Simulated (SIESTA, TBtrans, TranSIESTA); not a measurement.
# Green-function transport: In chain with one H atom in line, part 4 of 4

How does In chain with one H atom in line carry current as the voltage rises? The current runs along the third cell vector; the first and last atoms are layers of the leads.

SIESTA 5.4.2, TranSIESTA 5.4.2 and TBtrans 5.4.2; PBE, numerical atomic orbitals (SZP), PseudoDojo norm-conserving files converted to PSML; Green functions with half-infinite leads (the session's first sound run).

So far, transmission at the Fermi level: step 4 (transmission at zero bias, case first run) 2.81; step 6 (bias 0.1 V) 2.78; step 8 (bias 0.2 V) 2.47; step 10 (bias 0.4 V) 0.842; step 13 (bias 0.7 V) 0.864.

### Step 16. Self-consistent junction, 0 V: split = 0.1

This step: PBE, numerical atomic orbitals (SZP), PseudoDojo norm-conserving files converted to PSML; open system by non-equilibrium Green functions (TranSIESTA 5.4.2).

Changed here: split 0.1. The split norm shapes the second zeta. The electrode was run again at this level first.

Contents of DEV.fdf:

```
SystemLabel DEV
NumberOfAtoms 11
NumberOfSpecies 2
%block ChemicalSpeciesLabel
  1 49 In
  2 1 H
%endblock ChemicalSpeciesLabel
LatticeConstant 1.0 Ang
%block LatticeVectors
  9.000000 0.000000 0.000000
  0.000000 9.000000 0.000000
  0.000000 0.000000 29.944400
%endblock LatticeVectors
AtomicCoordinatesFormat Ang
%block AtomicCoordinatesAndAtomicSpecies
  4.500000 4.500000 1.475000 1
  4.500000 4.500000 4.425000 1
  4.500000 4.500000 7.375000 1
  4.500000 4.500000 10.325000 1
  4.500000 4.500000 13.275000 1
  4.500000 4.500000 14.972200 2
  4.500000 4.500000 16.669400 1
  4.500000 4.500000 19.619400 1
  4.500000 4.500000 22.569400 1
  4.500000 4.500000 25.519400 1
  4.500000 4.500000 28.469400 1
%endblock AtomicCoordinatesAndAtomicSpecies
XC.Functional GGA
XC.Authors PBE
PAO.BasisSize SZP
PAO.EnergyShift 0.01 Ry
PAO.SplitNorm 0.1
Mesh.Cutoff 250 Ry
ElectronicTemperature 300 K
Spin non-polarized
MaxSCFIterations 200
SCF.MustConverge true
SCF.DM.Tolerance 0.002
SCF.H.Tolerance 0.03 eV
TS.SCF.DM.Tolerance 0.0001
TS.SCF.H.Tolerance 2.205e-04 Ry
SCF.Mixer.Method Pulay
SCF.Mixer.Weight 0.1
SCF.Mixer.History 10
WriteMullikenPop 1
%block kgrid.MonkhorstPack
  1 0 0 0.0
  0 1 0 0.0
  0 0 6 0.0
%endblock kgrid.MonkhorstPack
%block TS.Elecs
  Left
  Right
%endblock TS.Elecs
%block TS.Elec.Left
  HS ELEC.TSHS
  DM-init bulk
  chemical-potential Left
  semi-inf-direction -A3
  electrode-position 1
  bulk true
  Eta 0.0001 eV
  Out-of-core true
  tbt.Out-of-core false
%endblock TS.Elec.Left
%block TS.Elec.Right
  HS ELEC.TSHS
  DM-init bulk
  chemical-potential Right
  semi-inf-direction +A3
  electrode-position end -1
  bulk true
  Eta 0.0001 eV
  Out-of-core true
  tbt.Out-of-core false
%endblock TS.Elec.Right
%block TS.ChemPots
  Left
  Right
%endblock TS.ChemPots
%block TS.ChemPot.Left
  mu V/2
  contour.eq
    begin
      C-Left
      T-Left
    end
%endblock TS.ChemPot.Left
%block TS.Contour.C-Left
  part circle
  from -40.0 eV + V/2 to -10 kT + V/2
  points 25
  method g-legendre
%endblock TS.Contour.C-Left
%block TS.Contour.T-Left
  part tail
  from prev to inf
  points 10
  method g-fermi
%endblock TS.Contour.T-Left
%block TS.ChemPot.Right
  mu -V/2
  contour.eq
    begin
      C-Right
      T-Right
    end
%endblock TS.ChemPot.Right
%block TS.Contour.C-Right
  part circle
  from -40.0 eV - V/2 to -10 kT - V/2
  points 25
  method g-legendre
%endblock TS.Contour.C-Right
%block TS.Contour.T-Right
  part tail
  from prev to inf
  points 10
  method g-fermi
%endblock TS.Contour.T-Right
TS.Elecs.Neglect.Principal true
TS.Contours.Eq.Pole 2.5 eV
%block TS.Contours.nEq
  neq
%endblock TS.Contours.nEq
%block TS.Contour.nEq.neq
  part line
  from -|V|/2 - 5 kT to |V|/2 + 5 kT
  delta 0.02 eV
  method mid-rule
%endblock TS.Contour.nEq.neq
SaveElectrostaticPotential true
DM.UseSaveDM true
SolutionMethod transiesta
TS.Voltage 0 eV
TS.SCF.dQ.Converge false
TS.Contours.nEq.Eta 0.005 eV
```

Run with:

```
$ OMP_NUM_THREADS=1 mpirun -n 2 siesta DEV.fdf > main.v0.scf0.out
```

The program printed:

```text
[...]
initatomlists: Number of atoms, orbitals, and projectors:     11   144   185
siesta: k-grid: Number of k-points = 4
ts: Voltage                                         =    0.0000 Volts
Attempting to read DM, EDM from TSDE file... Failed...
Attempting to read DM from file... Failed...
InitMesh: MESH = 90 x 90 x 288 = 2332800
[...]
iscf     Eharris(eV)        E_KS(eV)     FreeEng(eV)     dDmax    Ef(eV) dHmax(eV)
[...]
ts-scf:    9   -22499.013307   -22499.076087   -22499.076087  0.001634 -3.455735  0.039657
[...]
ts-q:    52.383    38.363     0.628    38.363     0.628  0.291E-02
ts-scf:   12   -22499.094873   -22499.096592   -22499.096592  0.000036 -3.455735  0.002311
[...]
SCF Convergence by DM+H criterion
max |DM_out - DM_in|         :     0.0000355422
max |H_out - H_in|      (eV) :     0.0023109757
     Q(TS) - Q(dev)          :     0.0029051678
SCF cycle converged after 12 iterations
Total charge                  [Q]  :    131.00291
Excess charge                [dQ]  :  2.90517E-03
siesta:         Total =  -18071.508499
siesta:         Fermi =      -3.455735
dhscf: Vacuum level (max, mean) =    0.006126   -0.021718 eV
Job completed
```

Wall time 39 s (2 MPI ranks of Arm Neoverse V1, shared host); peak memory 0.75 GiB.

Numbers from this step:

- excess charge of the open region: 0.00291 e

The open region is not held to a fixed charge; it ends 0.0029 electron over neutrality, which is small. The largest force on an atom between the electrode layers and over 3 Å from them is 2.6 eV/Å, so this geometry lies well off its minimum at this level.

### Step 17. T(E) at 0 V: split = 0.1

This step: PBE, numerical atomic orbitals (SZP), PseudoDojo norm-conserving files converted to PSML; open system by non-equilibrium Green functions (TBtrans 5.4.2).

Contents of TBT.fdf:

```
TS.Voltage 0 eV
%block TBT.k
  1 0 0 0.0
  0 1 0 0.0
  0 0 1 0.0
%endblock TBT.k
%block TBT.Contour.line
  from -2.0125 eV to 2.0125 eV
  delta 0.025 eV
  method mid-rule
%endblock TBT.Contour.line
TBT.T.Bulk true
TBT.DOS.Gf true
TBT.T.Eig 3
TBT.Elecs.Eta 0.0001 eV
TBT.DOS.A true
TBT.Current.Orb true
%include DEV.fdf
```

Run with:

```
$ OMP_NUM_THREADS=1 mpirun -n 2 tbtrans TBT.fdf > main.v0.tbt0.out
```

The program printed:

```text
[set-up: chosen lines alone; mixer, timer, moment and ruler lines and repeats of a warning are left out throughout]
                           *  WELCOME TO TBtrans  *
reinit: Reading from file TBT.fdf
reinit: System Label: DEV
tbt: Number of transport k-points = 1
tbt: Electronic temperature (reference)             =  300.0000 K
tbt: No applied bias
tbt:           >> Electrodes <<
tbt: >> Left
tbt:   Chemical shift                               =    0.000000 eV
tbt:   Electronic temperature                       =  300.000000 K
[...]
tbt:   Chemical shift                               =    0.000000 eV
tbt:   Electronic temperature                       =  300.000000 K
tbt:   Electrode self-energy imaginary Eta          =  0.1000E-03 eV
ts:              >> TBtrans contour <<
 Left principal cell is perfect!
 Right principal cell is perfect!
Region (5): [A]-device
  [ 4 -- 8 ]
  [ 1 -- 3 ]
  [ 4 -- 5 ]
  [ 9 -- 11 ]
  [ 7 -- 8 ]
Region (2): [TRI] device region
tbt: [memory] sum of electrode and sparse: 471.094 kB
tbt: Estimated file size of DEV.TBT.nc: 2.120 MB
[...]
Currents (ensure entire Fermi function window):
Left -> Right, V [V] / I [A]:  0.00000     V /  0.00000     A
Left -> Right, V [V] / P [W]:  0.00000     V /  0.00000     W
```

Elapsed: 1.4 s, on 2 MPI ranks; peak memory 0.19 GiB.

This step gave:

```yaml
transmission_at_the_fermi_level: 2.813
```

One spin; set to 0 where a lead has no channel. Table of transmission by energy, zero at the Fermi level:

```csv
energy (eV),transmission
-2.000,0.563
-1.800,0
-1.600,0
-1.400,0
-1.200,0.162
-1.000,0.470
-0.800,0.613
-0.600,0.695
-0.400,0.748
-0.200,0.785
0.000,2.81
0.200,2.83
0.275,2.83
0.400,2.82
0.600,2.81
0.800,2.79
1.000,2.77
1.200,2.74
1.400,2.72
1.600,2.70
1.800,2.68
2.000,2.65
```

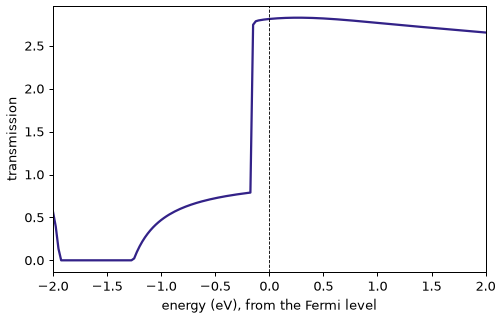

Transmission, plotted against energy.

The conductance is 2.81 G0, within 0.5 % of that of the case first run. The largest eigenchannels at the Fermi level pass 1.00, 1.00 and 0.81.

### Step 18. Current against voltage, case split 0.1

This step: PBE, numerical atomic orbitals (SZP), PseudoDojo norm-conserving files converted to PSML; open system by non-equilibrium Green functions (SIESTA post-processed).

Current through one cell, both spins against bias:

| bias (V) | self-consistent (μA) | from the zero-bias transmission (μA) |
| --- | --- | --- |
| 0.0000 | 0 | 0 |
| 0.1000 | 21.1 | 21.7 |
| 0.2000 | 32.5 | 43.2 |

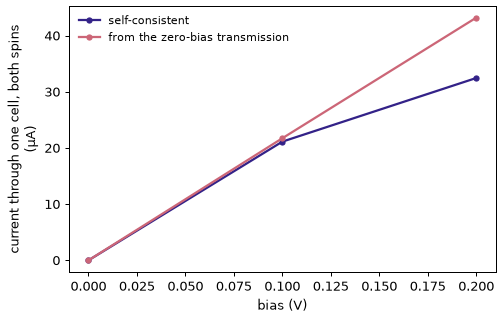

Current through one cell, both spins against bias.

### Step 19. Results

```json
{
 "conductance, first run": "2.81 G₀",
 "conductance, split 0.1": "2.81 G₀",
 "current at 0.7 V, first run": "59.6 μA",
 "current at 0.2 V, split 0.1": "32.5 μA"
}
```

What this shows: The junction conducts 2.81 G0 at zero bias and carries 59.6 μA at 0.7 V. In the case first run the junction passes 94 % of what the lead's channels allow, close to ballistic. At 0.7 V the self-consistent current is 0.48 times what the zero-bias transmission gives. Under bias the potential overshoots the leads' levels inside the junction. The geometry stands as built, unrelaxed; at zero bias the first case bears forces up to 2.6 eV/Å on atoms away from the electrode layers. The leads are evenly spaced chains of single atoms, an idealisation: real ones can dimerise or buckle, and some carry moments. Of the session's 20 records, 5 are not shown: repeated electrode runs and relaxations, cycles of the same form as earlier ones, some side tests of settings, or summaries that rest on unsound runs.

[Logs are printed without paths, hosts, clocks, repeated set-up lines and the standing remarks that a program may print on its own settings, such as how far it seeks lower states.]

[Hosts, paths, dates, database ids (printed as entryN), source tags and the programs' standing remarks are cut or masked in the printed files.]

[The hand estimate by Mott's formula is printed only where it lies within 25 % of the full integral.]
